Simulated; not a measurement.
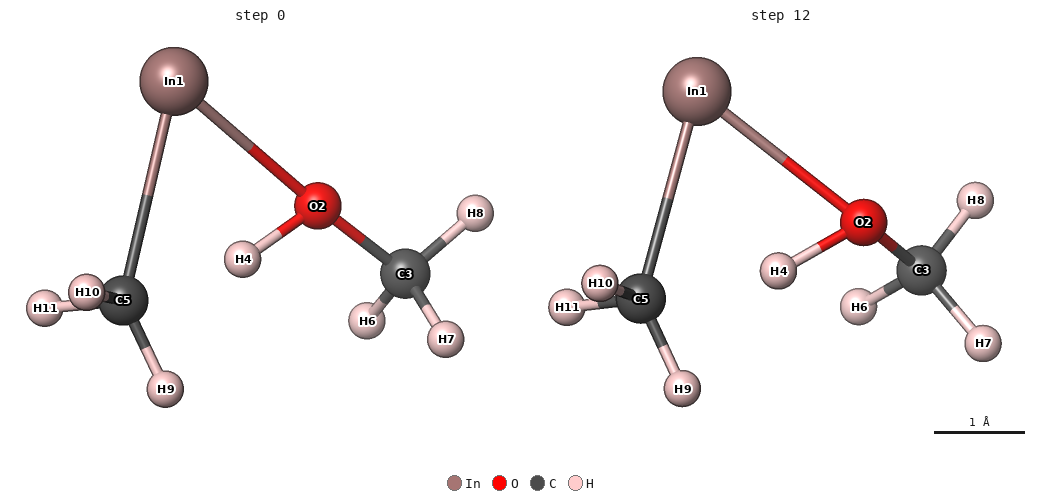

The structure of C₂H₇InO before (left) and after (right) a constrained relaxation, at one scale.

A ball-and-stick model, seen from a free direction.

The reaction that was planned forms O2–H4 and breaks In1–O2, In1–H4 (atoms numbered from 1 in input order).

Theory: RKS PBE0-D4/def2-SVP.

Input
```yaml
crystal:
  periodic: [false, false, false]
  atoms:
    - {symbol: In, position_ang: [-1.579400, -1.845700, 0.186800]}
    - {symbol: O, position_ang: [0.344600, -0.734200, -0.643000]}
    - {symbol: C, position_ang: [1.513400, -0.150100, -1.155200]}
    - {symbol: H, position_ang: [-0.233600, -0.096000, 0.089600]}
    - {symbol: C, position_ang: [-1.290800, 0.464300, 1.147300]}
    - {symbol: H, position_ang: [2.242600, 0.030300, -0.358600]}
    - {symbol: H, position_ang: [1.289500, 0.799300, -1.652500]}
    - {symbol: H, position_ang: [1.954300, -0.833300, -1.885200]}
    - {symbol: H, position_ang: [-0.834700, 1.436000, 0.922400]}
    - {symbol: H, position_ang: [-2.374600, 0.673200, 1.151900]}
    - {symbol: H, position_ang: [-1.031300, 0.256100, 2.196500]}
basis:
  gaussian: {orbitals: def2-SVP}
hamiltonian: {xc: pbe0, dispersion: d4}
relax: {f_tol: 0.04, max_steps: 150, escape_saddle: false, constraints: [{distance: [1, 3]}, {distance: [0, 1]}, {distance: [0, 3]}]}
```

Command:
```bash
dft run in.yaml --threads 8 --pin off --events-out ev --progress --plain --max-ram 19148MiB
```

### What changed between the two?

The largest move after the best rigid fit is that of O2, 0.62 Å. Largest moves by element: O 0.62 Å, In 0.45 Å, H 0.40 Å, C 0.08 Å. Among the contacts that change: In1–C5 2.518 → 2.459 Å, C3–H6 1.095 → 1.107 Å, C3–H8 1.093 → 1.103 Å, O2–C3 1.403 → 1.398 Å. Bond angles that change, for instance: In1–O2–C3 176.6° → 129.4°, In1–C5–H10 93.6° → 99.2°, In1–C5–H11 102.5° → 97.3°. Among other motions, groups turn about In1–C5 by about 20°. The energy falls by 9.30 kJ/mol in 11 accepted moves (12 points after the start). Largest force component left free by the constraints: 0.7 eV/Å at the start, 0.022 eV/Å at the end. The line search rejected the trial step at point 4 of the run, counted from 0. The forces were under the threshold at step 5 (counted from 0), but the run went on from there.

Time and hardware: the PBE0-D4/def2-SVP run behind this (11 atoms in its input) took 15 s of wall time on 8 threads of Arm Neoverse V1. The host was shared, so the time is rough. The program was a development build.
